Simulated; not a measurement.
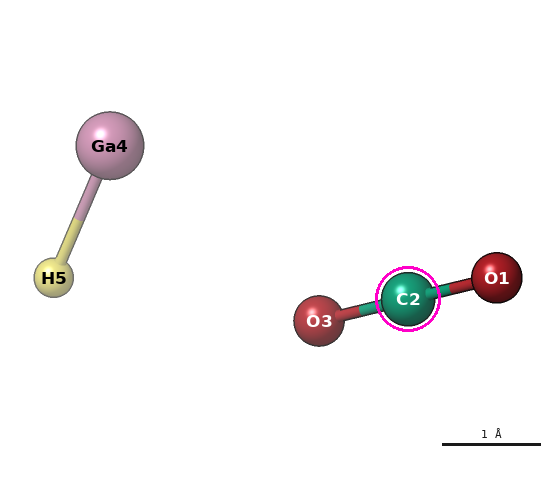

Figure made from data computed with an electronic-structure code.

Orthographic view. Distant atoms are faded towards the background colour. State: charge +1, doublet. Geometry: the geometry of the neutral molecule.

Name the neighbours of the circled atom.

Answer. The circled atom is C2; it is bonded to O1, O3.

Which atom is nearest the viewer?

Answer. O1, 1.5 Å in front of the mean position.

Which two atoms are farthest apart in space?

Answer. O1 and H5, 5.47 Å.

Which atom is farthest from the viewer?

Answer. H5, 1.6 Å behind the mean position.

The PBE-D4/def2-TZVPP run behind this (5 atoms in its input) took 3 s of wall time on 2 threads of Arm Neoverse V1. The host was shared, so the time is rough. The program was a development build.
